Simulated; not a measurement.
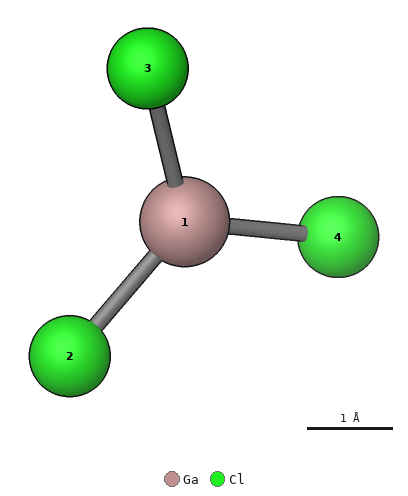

**Figure 1.** The input geometry (ball-and-stick view of the molecule without its box, seen at an oblique angle; atoms are numbered from 1 in the order of the input). Bond lengths as drawn: Cl–Ga 2.08 to 2.11 Å.

**Geometry relaxation of GaCl₃**

GaCl₃ (molecule in a box, 4 atoms in the cell), computed with DFT PBE, scalar-relativistic, plane waves, PAW, no spin polarisation.

It belongs to a series of runs on one base structure; here: gas reference in a box. Figures and captions count atoms from 1; the log counts them from 0 in places.

**Output**
```
Engine: dft, x86_64-unknown-linux-gnu
Pseudopotentials: kind: paw
Pseudopotential: Ga, paw, valence charge 13, recommended cutoff 420 eV (normal), Ga.paw
Pseudopotential: Cl, paw, valence charge 7, recommended cutoff 420 eV (normal), Cl.paw
Functional definition: PBE
  parameter kappa = 0.804
  parameter beta = 0.06672455060314922
  exchange = pbe_x(kappa = kappa, mu = beta*pi^2/3)
  correlation = pbe_c(beta = beta)
Crystal: 4 atoms, lattice volume = 3107.187 Å³
Basis set: ecut = 420 eV, 60681 PW (Γ), exchange–correlation on 192×200×216 points (8 copies of the dense FFT grid, shifted against one another)
Bands: 21, of which v1, the nominal top of the filled ones, is band 17 counted from 1 (16 counted from 0)
Symmetry: 1 space group operations
k-points: 1
Non-local potential: Ga, projectors of the file, l = 0: 2, l = 1: 2, l = 2: 3, l = 3: 1
Non-local potential: Cl, projectors of the file, l = 0: 2, l = 1: 2, l = 2: 2
PAW form: soft (Blöchl's): semilocal exchange-correlation on the pseudo side does not see the compensation charge
PAW one-centre angular grid: Ga, 590 points (default); XC on 64 Gauss nodes
PAW one-centre angular grid: Cl, 110 points (default); XC on 64 Gauss nodes
Initial density: superposition of atomic densities (neutral atoms: chi_scale 0, normalization atom), corrected by the library's trained network
Initial wavefunctions: pseudopotential atomic-orbital guess
Functional: x = pbe(κ = 0.804, μ = 0.2195149727645171), c = pbe(β = 0.06672455060314922)
SCF iter   1: F=—  HF=-7025.508530 eV  |F-HF|=—  |Δ(HF+E_count)|=         —  Δρ=2.67e-4  dr2=8.67e-3  ethr=1.77e-3  ⟨swp⟩=9.0  Hψ=136  notcnv=0
preconditioner: auto → Resta (q_TF=auto, 1.286 Å⁻¹)  ε∞=1.1  [insulator: Δε(μ)=5.027 eV  Ē_g=13.331 eV  σ=0.005 eV  W_gap=1.00  n_scr=102 (ndim 8)  ℏωp=3.9 eV  f_vac=0.926  D(μ)=0.00/eV (n_scr^D=0)  ε∞_Penn≈1.1  vacuum switching on, ρ_ref=1.3e-2 e/Å³]
SCF iter   2: F=—  HF=-7025.509046 eV  |F-HF|=—  |Δ(HF+E_count)|=   5.15e-4  Δρ=1.81e-4  dr2=2.16e-3  ethr=2.55e-5  ⟨swp⟩=5.0  Hψ=50  notcnv=0
SCF iter   3: F=—  HF=-7025.509709 eV  |F-HF|=—  |Δ(HF+E_count)|=   6.64e-4  Δρ=7.22e-5  dr2=3.80e-4  ethr=6.36e-6  ⟨swp⟩=7.0  Hψ=49  notcnv=0  defer=1
SCF iter   4: F=—  HF=-7025.510272 eV  |F-HF|=—  |Δ(HF+E_count)|=   5.63e-4  Δρ=3.26e-5  dr2=8.24e-5  ethr=1.12e-6  ⟨swp⟩=6.0  Hψ=47  notcnv=0  defer=1
SCF iter   5: F=—  HF=-7025.510553 eV  |F-HF|=—  |Δ(HF+E_count)|=   2.81e-4  Δρ=8.11e-6  dr2=5.50e-6  ethr=2.42e-7  ⟨swp⟩=8.0  Hψ=51  notcnv=0  defer=1
iter 6 did not close the SCF: its close was put off until two iterations running show no level that it waits for move by more than its bar (scf_convergence_deferred on its scf_iter line)
SCF iter   6: F=-7025.510620 eV  HF=-7025.510616 eV  |F-HF|=3.44e-6  |Δ(HF+E_count)|=   6.33e-5  Δρ=2.54e-6  dr2=2.35e-7  ethr=7.35e-9  ⟨swp⟩=16.0  Hψ=122  notcnv=0
iter 7 did not close the SCF: its close was put off until two iterations running show no level that it waits for move by more than its bar (scf_convergence_deferred on its scf_iter line)
SCF iter   7: F=-7025.510620 eV  HF=-7025.510620 eV  |F-HF|=2.47e-8  |Δ(HF+E_count)|=   3.56e-6  Δρ=9.74e-7  dr2=4.63e-8  ethr=6.91e-10  ⟨swp⟩=7.0  Hψ=120  notcnv=0
iter 8 did not close the SCF: its close was put off until two iterations running show no level that it waits for move by more than its bar (scf_convergence_deferred on its scf_iter line)
SCF iter   8: F=-7025.510620 eV  HF=-7025.510620 eV  |F-HF|=8.17e-9  |Δ(HF+E_count)|=   9.63e-9  Δρ=2.46e-7  dr2=3.62e-9  ethr=1.36e-10  ⟨swp⟩=5.0  Hψ=72  notcnv=0
SCF iter   9: F=-7025.510620 eV  HF=-7025.510620 eV  |F-HF|=2.36e-9  |Δ(HF+E_count)|=   7.76e-9  Δρ=7.06e-8  dr2=1.97e-10  ethr=1.07e-11  ⟨swp⟩=4.0  Hψ=68  notcnv=0
SCF 1 converged in 9 iterations: F = -7025.510620 eV  dr2 = 1.97e-10
  greatest PAW one-centre occupation: 0.995 electrons in one spin orbital (limit 2), on the Ga atom at site 0 (counted from 0), in its partial waves of l = 2
relax step   1: F+E_penalty+E_count = -7025.51061971 eV  Δ(F+E_penalty+E_count) = +0.000e0 eV  max|allowed force component| = 6.623e-1 eV/Å  Δτ_max = 0.0000 Å  (9 SCF iters, dr2 threshold 2.50e-6 eV, accepted)
Initial density: handed on by an earlier stage of this run
Initial wavefunctions: those handed on with the density
iter 1 solved again at ethr=1.65e-5 eV; its pass at ethr=3.10e-3 eV (dr2=5.62e-3 eV) is discarded
SCF iter   1: F=—  HF=-7025.530711 eV  |F-HF|=—  |Δ(HF+E_count)|=         —  Δρ=4.09e-4  dr2=7.25e-3  ethr=1.65e-5  ⟨swp⟩=4.0  Hψ=86  notcnv=0
preconditioner: auto → Resta (q_TF=auto, 1.286 Å⁻¹)  ε∞=1.1  [insulator: Δε(μ)=4.847 eV  Ē_g=13.263 eV  σ=0.005 eV  W_gap=1.00  n_scr=102 (ndim 8)  ℏωp=3.9 eV  f_vac=0.924  D(μ)=0.00/eV (n_scr^D=0)  ε∞_Penn≈1.1  vacuum switching on, ρ_ref=1.3e-2 e/Å³]
SCF iter   2: F=—  HF=-7025.528946 eV  |F-HF|=—  |Δ(HF+E_count)|=   1.76e-3  Δρ=1.85e-4  dr2=1.36e-3  ethr=1.65e-5  ⟨swp⟩=5.0  Hψ=50  notcnv=0
SCF iter   3: F=—  HF=-7025.528602 eV  |F-HF|=—  |Δ(HF+E_count)|=   3.44e-4  Δρ=9.01e-5  dr2=1.05e-4  ethr=3.99e-6  ⟨swp⟩=6.0  Hψ=41  notcnv=0  defer=1
SCF iter   4: F=-7025.528585 eV  HF=-7025.528596 eV  |F-HF|=1.10e-5  |Δ(HF+E_count)|=   6.20e-6  Δρ=3.14e-5  dr2=1.25e-5  ethr=8.06e-8  ⟨swp⟩=8.0  Hψ=120  notcnv=0
SCF 2 converged in 4 iterations: F = -7025.528585 eV  dr2 = 1.25e-5
relax step   2: F+E_penalty+E_count = -7025.52858478 eV  Δ(F+E_penalty+E_count) = -1.797e-2 eV  max|allowed force component| = 6.701e-2 eV/Å  Δτ_max = 0.0285 Å  (4 SCF iters, dr2 threshold 2.74e-5 eV, accepted)
SCF iter   1: F=—  HF=-7025.528937 eV  |F-HF|=—  |Δ(HF+E_count)|=         —  Δρ=1.10e-4  dr2=2.39e-4  ethr=9.79e-6  ⟨swp⟩=3.0  Hψ=54  notcnv=0
preconditioner: auto → Resta (q_TF=auto, 1.286 Å⁻¹)  ε∞=1.1  [insulator: Δε(μ)=4.805 eV  Ē_g=13.274 eV  σ=0.005 eV  W_gap=1.00  n_scr=102 (ndim 8)  ℏωp=3.9 eV  f_vac=0.924  D(μ)=0.00/eV (n_scr^D=0)  ε∞_Penn≈1.1  vacuum switching on, ρ_ref=1.3e-2 e/Å³]
SCF iter   2: F=—  HF=-7025.528894 eV  |F-HF|=—  |Δ(HF+E_count)|=   4.23e-5  Δρ=5.28e-5  dr2=4.02e-5  ethr=7.02e-7  ⟨swp⟩=3.0  Hψ=45  notcnv=0
SCF iter   3: F=—  HF=-7025.528890 eV  |F-HF|=—  |Δ(HF+E_count)|=   4.18e-6  Δρ=2.00e-5  dr2=7.04e-6  ethr=1.18e-7  ⟨swp⟩=2.0  Hψ=30  notcnv=0
SCF iter   4: F=—  HF=-7025.528890 eV  |F-HF|=—  |Δ(HF+E_count)|=   4.91e-7  Δρ=3.93e-6  dr2=3.55e-7  ethr=2.07e-8  ⟨swp⟩=2.0  Hψ=30  notcnv=0
SCF iter   5: F=-7025.528890 eV  HF=-7025.528890 eV  |F-HF|=5.68e-9  |Δ(HF+E_count)|=   3.23e-8  Δρ=1.51e-6  dr2=3.53e-8  ethr=8.25e-10  ⟨swp⟩=10.0  Hψ=102  notcnv=0
SCF 3 converged in 5 iterations: F = -7025.528890 eV  dr2 = 3.53e-8
relax step   3: F+E_penalty+E_count = -7025.52888955 eV  Δ(F+E_penalty+E_count) = -3.048e-4 eV  max|allowed force component| = 1.374e-2 eV/Å  Δτ_max = 0.0054 Å  (5 SCF iters, dr2 threshold 2.81e-7 eV, accepted)
SCF iter   1: F=—  HF=-7025.528912 eV  |F-HF|=—  |Δ(HF+E_count)|=         —  Δρ=1.64e-5  dr2=5.44e-6  ethr=1.71e-7  ⟨swp⟩=2.0  Hψ=58  notcnv=0
preconditioner: auto → Resta (q_TF=auto, 1.286 Å⁻¹)  ε∞=1.1  [insulator: Δε(μ)=4.802 eV  Ē_g=13.273 eV  σ=0.005 eV  W_gap=1.00  n_scr=102 (ndim 8)  ℏωp=3.9 eV  f_vac=0.924  D(μ)=0.00/eV (n_scr^D=0)  ε∞_Penn≈1.1  vacuum switching on, ρ_ref=1.3e-2 e/Å³]
SCF iter   2: F=—  HF=-7025.528897 eV  |F-HF|=—  |Δ(HF+E_count)|=   1.53e-5  Δρ=8.67e-6  dr2=1.13e-6  ethr=1.60e-8  ⟨swp⟩=2.0  Hψ=36  notcnv=0
SCF iter   3: F=—  HF=-7025.528897 eV  |F-HF|=—  |Δ(HF+E_count)|=   1.22e-7  Δρ=3.05e-6  dr2=1.82e-7  ethr=3.33e-9  ⟨swp⟩=2.0  Hψ=30  notcnv=0
SCF iter   4: F=-7025.528897 eV  HF=-7025.528897 eV  |F-HF|=1.35e-9  |Δ(HF+E_count)|=   1.65e-8  Δρ=4.93e-7  dr2=4.21e-9  ethr=2.94e-10  ⟨swp⟩=8.0  Hψ=91  notcnv=0
SCF 4 converged in 4 iterations: F = -7025.528897 eV  dr2 = 4.21e-9
relax step   4: F+E_penalty+E_count = -7025.52889690 eV  Δ(F+E_penalty+E_count) = -7.353e-6 eV  max|allowed force component| = 3.663e-4 eV/Å  Δτ_max = 0.0009 Å  (4 SCF iters, accepted)
```

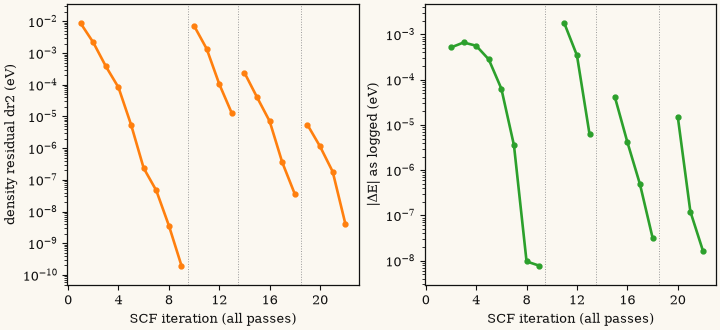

**Figure 2.** Convergence of the self-consistent field: density residual dr2 and size of the energy change against the SCF iteration. The dotted lines part the SCF passes of the relaxation: geometry steps, rejected trials and re-solves on a re-selected basis. The passes take 9, 4, 5 and 4 iterations.

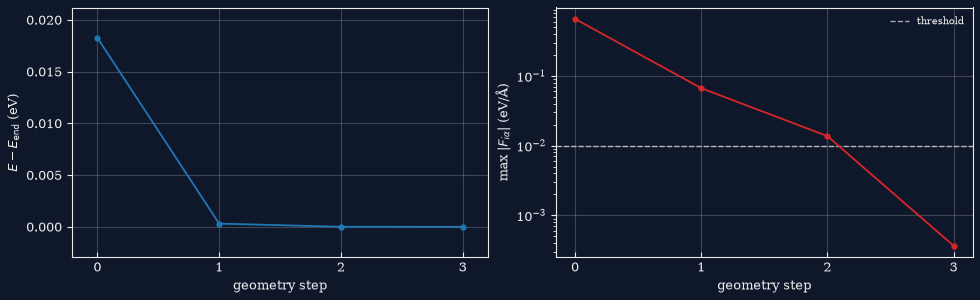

**Figure 3.** Progress of the relaxation, step by step (the first geometry is step 0 here and step 1 in the log).

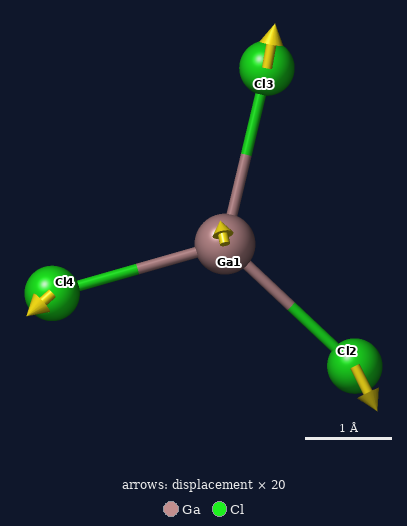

**Figure 4.** The starting structure with the displacements as yellow arrows, magnified 20 times (ball-and-stick view of the molecule without its box, seen on its broad side). The two geometries are laid on each other by the best rigid fit. The largest move after the best rigid fit is that of Cl2, 0.030 Å. Largest moves by element: Cl 0.030 Å, Ga 0.015 Å. Among the contacts that change: Ga1–Cl2 2.083 → 2.122 Å, Ga1–Cl4 2.102 → 2.122 Å, Ga1–Cl3 2.108 → 2.122 Å. The energy falls by 0.018 eV in 3 geometry steps. The largest force component goes from 0.66 to 0.00037 eV/Å. (Atoms are counted from 1 in the order of the input.)

```
SCF converged after 4 iterations
Free energy (F): -7025.528897 eV
Harris-Foulkes:  -7025.528897 eV  (|F-HF|=1.35e-9)
Internal energy: -7025.528897 eV  (E = F + TS)
E sigma→0 (E₀):  -7025.528897 eV
Fermi energy:    -5.354684 eV
--- Per-component energies (eV) ---
  E_band       = -492.976137
  E_kinetic    = 594.135994
  E_local      = -8470.438561  (includes V_loc(G=0)·N_el)
  E_nonlocal   = 513.669518
  E_hartree    = 3848.154768
  E_xc         = -386.723885
  E_vxc        = -418.997316  (∫ρ·V_xc dr)
  E_paw        = -3970.082703  (= ΣΔE_a)
  E_vpaw       = -407.654450  (= ΣTr[D̂ρ^β])
  E_aug_tail   = 0.000158  (compensation charges beyond the density's cutoff)
  E_ewald      = 845.755815
  E_smearing   = -0.000000  (= −TS)
  E_closure    = -0.000000  (closes the sum)
  Σ components = -7025.528897   (vs F -7025.528897, Δ=0.00e0)
--- Forces (eV/Å), atoms counted from 1 ---
  atom   1  Ga     0.00008425    -0.00015870    -0.00005793
  atom   2  Cl    -0.00035813    -0.00013426     0.00002664
  atom   3  Cl    -0.00000344     0.00025126     0.00003436
  atom   4  Cl     0.00030999     0.00002141     0.00002534
  max |Σ_I F_I| component: 3.27e-5 eV/Å
--- Band table (eV) ---
  k-point 0: bands = ["-21.6319", "-21.4810", "-21.4808", "-20.9006", "-20.9006", "-20.2898", "-19.7989", "-19.7987", "-12.0970", "-9.6922", "-9.6920", "-8.7126", "-8.0676", "-8.0674", "-8.0607", "-8.0606", "-7.7558", "-2.9536", "-2.1066", "-0.1489", "0.3061"]
--- Relaxed structure (4 steps of the walk, 4 accepted, 0 SCFs on fresh bases) ---
  F+E_penalty+E_count = -7025.52889690 eV   max|allowed force component| = 3.663e-4 eV/Å
  atoms:
    - { symbol: Ga, position: [0.46357329372589906, 0.4999211970534121, 0.49990049542994724] }
    - { symbol: Cl, position: [0.6134463431523409, 0.49965140831008104, 0.4992525237853525] }
    - { symbol: Cl, position: [0.38887951310781393, 0.6256294335733529, 0.5010258160419353] }
    - { symbol: Cl, position: [0.38836945001394585, 0.3744923015631535, 0.4994172895427649] }
```

**Trajectory as extended XYZ (Å, eV, eV/Å), 4 frames, from step=1 to step=4**
```
4
Lattice="14.1568 0.0000 0.0000 0.0000 14.6323 0.0000 0.0000 0.0000 15.0000" Properties=species:S:1:pos:R:3:forces:R:3 step=1 energy=-7025.51062
Ga    6.5737    7.3065    7.5046   -0.3579   0.0953  -0.0166
Cl    8.6568    7.3213    7.4869    0.6623  -0.0182   0.0023
Cl    5.5199    9.1323    7.5131   -0.1405   0.2364   0.0091
Cl    5.5000    5.5000    7.4893   -0.1640  -0.3135   0.0052
4
Lattice="14.1568 0.0000 0.0000 0.0000 14.6323 0.0000 0.0000 0.0000 15.0000" Properties=species:S:1:pos:R:3:forces:R:3 step=2 energy=-7025.52859
Ga    6.5671    7.3125    7.5004   -0.0602   0.0346  -0.0063
Cl    8.6842    7.3137    7.4882    0.0673  -0.0060   0.0020
Cl    5.5047    9.1493    7.5147    0.0020   0.0095   0.0025
Cl    5.4943    5.4846    7.4907   -0.0080  -0.0384   0.0022
4
Lattice="14.1568 0.0000 0.0000 0.0000 14.6323 0.0000 0.0000 0.0000 15.0000" Properties=species:S:1:pos:R:3:forces:R:3 step=3 energy=-7025.52889
Ga    6.5635    7.3146    7.4988   -0.0137   0.0075  -0.0011
Cl    8.6846    7.3113    7.4887    0.0079  -0.0007   0.0004
Cl    5.5049    9.1540    7.5153    0.0045  -0.0055   0.0004
Cl    5.4974    5.4802    7.4912    0.0014  -0.0013   0.0004
4
Lattice="14.1568 0.0000 0.0000 0.0000 14.6323 0.0000 0.0000 0.0000 15.0000" Properties=species:S:1:pos:R:3:forces:R:3 step=4 energy=-7025.52890
Ga    6.5627    7.3150    7.4985    0.0001  -0.0002  -0.0001
Cl    8.6844    7.3110    7.4888   -0.0004  -0.0001   0.0000
Cl    5.5053    9.1544    7.5154    0.0000   0.0003   0.0000
Cl    5.4981    5.4797    7.4913    0.0003   0.0000   0.0000
```

The run was set up as follows.

**Input**
```yaml
crystal:
  lattice:
    - [14.1567640175, 0.0, 0.0]
    - [0.0, 14.6322868516, 0.0]
    - [0.0, 0.0, 15.0]
  atoms:
    - { symbol: Ga, position: [0.4643530929, 0.4993424084, 0.5003087187] }
    - { symbol: Cl, position: [0.6114931355, 0.5003519321, 0.4991264741] }
    - { symbol: Cl, position: [0.3899155071, 0.6241189053, 0.5008735259] }
    - { symbol: Cl, position: [0.3885068645, 0.3758810947, 0.4992874061] }
  symmetry: { detect: false }
basis:
  ecutwfc: 420
kpoints:
  mp_grid: { grid: [1, 1, 1] }
hamiltonian:
  xc: pbe
scf:
  occupations: { method: gaussian, width: 0.005 }
output:
  forces: true
  eigenvalues: true
relax:
  adjacent_minimum: "off"
  f_tol: 0.01
  max_steps: 120
```

Launched with:
```bash
dft run input.yaml --threads 4 --pin off --max-ram 11264MiB --backend cpu --events-out ev --progress --plain --runs-dir out
```

**Key numbers**

- outcome: converged
- electrons treated: 34
- free energy: −7025.5289 eV
- Fermi energy: −5.355 eV
- gap on the k-point mesh: 4.80 eV
- final volume: 3107.19 Å³
- largest force (length of the vector) at the end: under 0.001 eV/Å
- hardware: 4 threads of Intel Xeon (Sapphire Rapids), 64 GiB of memory available, shared host
- wall time: 18 s (CPU time 56 s)
- peak memory: 1.6 GiB
